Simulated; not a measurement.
A series of calculations on AlH$_{3}$SCl$_{2}$

## 1. Relaxation

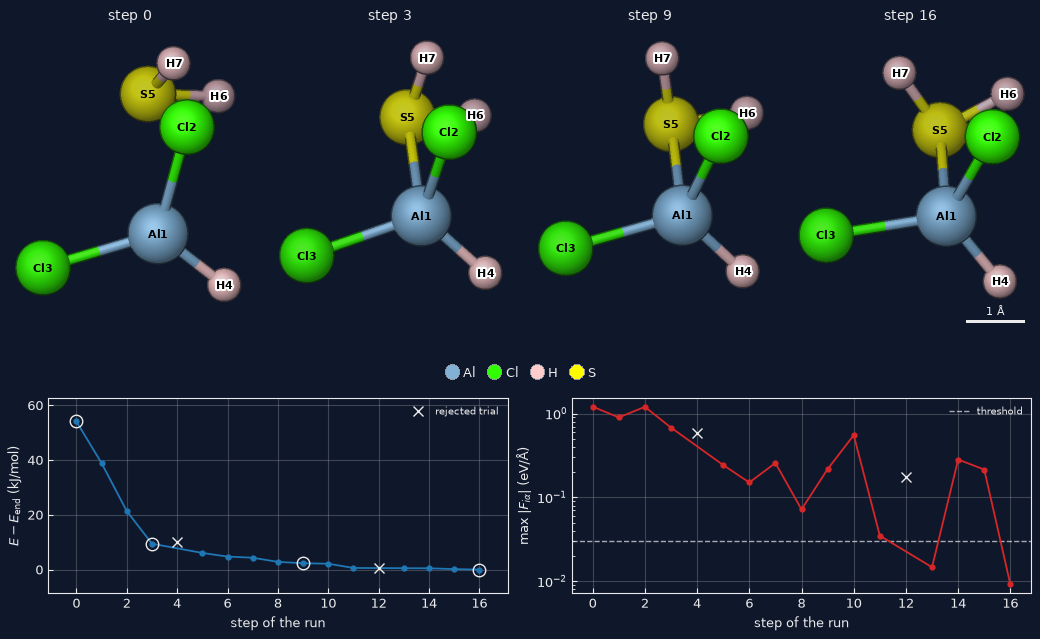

Frames of a relaxation of AlH3SCl2, marked on the history of the run. A ball-and-stick model, seen from a free direction.

The run was meant to prepare an end point of a later path (reaction) calculation, from a guessed geometry; whether the relaxed structure still is that end point isn't judged here.

Level of theory: RKS BHLYP-D4/6-31G*. Set-up: no spin polarisation; force threshold 0.03 eV/Å; at most 50 steps.

What happens along the run?

Answer. Over 14 accepted moves (16 points after the start) the energy falls by 54.1 kJ/mol. Largest force component: 1.2 eV/Å at the start, 0.0092 eV/Å at the end. The line search rejected the trial steps at points 4, 12 of the run, counted from 0. The forces were under the threshold at step 13 (counted from 0), but the run went on from there. The largest move after the best rigid fit is that of H7, 1.06 Å. By element the largest moves are H 1.06 Å, S 0.68 Å, Cl 0.58 Å, Al 0.42 Å. Some distances before and after: Al1–S5 3.448 → 2.521 Å, Al1–Cl2 2.192 → 2.123 Å, S5–H7 1.373 → 1.336 Å, Al1–Cl3 2.083 → 2.118 Å. New bonds form, among them: Al1–S5 (3.45 → 2.52 Å). Bond angles that change, for instance: Cl3–Al1–H4 123.4° → 120.0°, Cl2–Al1–Cl3 117.2° → 115.2°. The run took 43 s on 2 threads of Arm Neoverse V2, with other jobs on the host, peak memory 0.17 GiB. From step 0 to 3: S5 moves most (0.51 Å), energy −44.6 kJ/mol. From step 3 to 9: H7 moves most (0.47 Å), energy −7.13 kJ/mol. From step 9 to 16: H7 moves most (0.46 Å), energy −2.34 kJ/mol.

Limits of the set-up: the start holds two separate molecules, 2.6 Å apart at their closest, whose relative position is a soft coordinate.

## 2. Relaxation

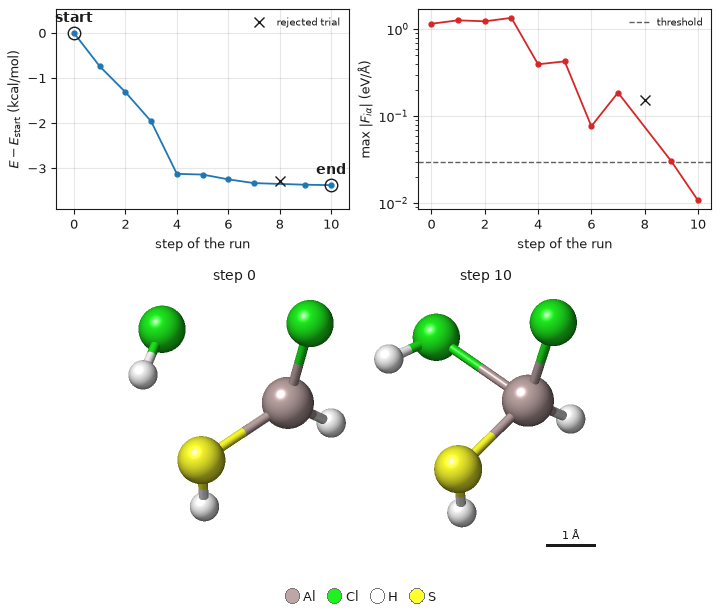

First and last geometry of a relaxation of AlH$_{3}$SCl$_{2}$, with the history of the run. Style: ball-and-stick. Shown at a tilt.

The run was meant to prepare an end point of a later path (reaction) calculation, from a guessed geometry; whether the relaxed structure still is that end point isn't judged here.

The calculation used an electronic-structure code, RKS BHLYP-D4/6-31G*.

Input file:
```yaml
crystal:
  periodic: [false, false, false]
  atoms:
    - { symbol: Al, position_ang: [0.152382, -0.600306, -0.522351] }
    - { symbol: Cl, position_ang: [0.059733, 0.016895, 2.846723] }
    - { symbol: Cl, position_ang: [1.874115, 0.517471, -0.905496] }
    - { symbol: H, position_ang: [-1.277814, -0.1085, -0.91882] }
    - { symbol: S, position_ang: [0.570746, -2.621663, 0.349989] }
    - { symbol: H, position_ang: [-0.696872, -3.051151, 0.37888] }
    - { symbol: H, position_ang: [0.42131, -1.225046, 2.538975] }
basis:
  gaussian: { orbitals: "6-31G*" }
hamiltonian:
  xc: { name: BHLYP }
  dispersion: d4
relax:
  f_tol: 0.03
  max_steps: 50
```

Command:
```bash
dft run input.yaml --threads 2 --pin off --max-ram 3072MiB --backend cpu --events-out ev --progress --plain --runs-dir out
```

### Read the history and describe the run.

It converged. Over 9 accepted moves (10 points after the start) the energy falls by 3.37 kcal/mol. The largest force component goes from 1.2 to 0.011 eV/Å. The line search rejected the trial step at point 8 of the run, counted from 0. The atom that moves furthest after the best rigid fit is Cl2 (0.52 Å). By element the largest moves are Cl 0.52 Å, H 0.35 Å, S 0.25 Å, Al 0.24 Å. Near-neighbour distances that change, for instance: Al1–Cl2 3.426 → 2.721 Å, Cl2–H7 1.330 → 1.281 Å, Al1–S5 2.241 → 2.197 Å, Al1–Cl3 2.088 → 2.105 Å. Cost: 29 s on 2 threads of Arm Neoverse V2, with other jobs on the host, peak memory 0.17 GiB.

Limits of the set-up: the start holds two separate molecules, 2.6 Å apart at their closest, whose relative position is a soft coordinate.

## 3. Path

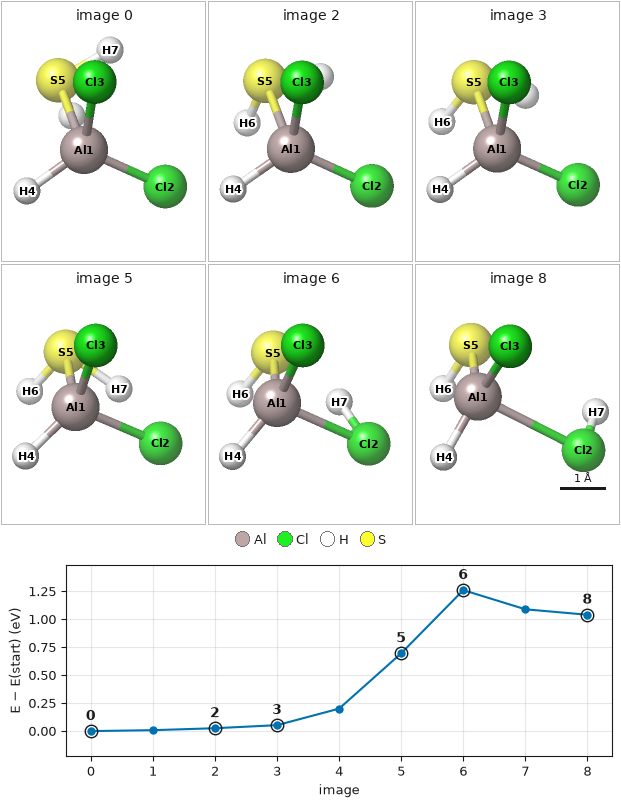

A search for the minimum-energy path of AlH$_{3}$SCl$_{2}$ by the nudged elastic band. Images are numbered from 0 (start) to 8 (end). A ball-and-stick model, seen from a free direction.

Computed with RKS BHLYP-D4/6-31G* in the program. Set-up: 7 movable images; climbing image; force threshold 0.05 eV/Å; iteration limit 60; starting path through a guess of the saddle point.

Q: What happens along the path, and what is the barrier?

A: A hydrogen atom shifts from one atom to another. Breaking: S5–H7 (1.34 → 1.84 at the top → 3.15 Å). Forming: Cl2–H7 (3.48 → 1.45 at the top → 1.28 Å). The highest point, image 6, lies 1.26 eV above the start and 0.22 eV above the end; the end is at +1.04 eV relative to the start. The band converged in 13 iterations. The largest component of the band force went from 11 to 0.028 eV/Å. The climbing image converged on the top of the path. Its vibrational analysis gives one imaginary mode (709i cm⁻¹), as a transition state must have.

Cost: 3.7 min on 2 threads of Arm Neoverse V2, with other jobs on the host, peak memory 0.17 GiB.
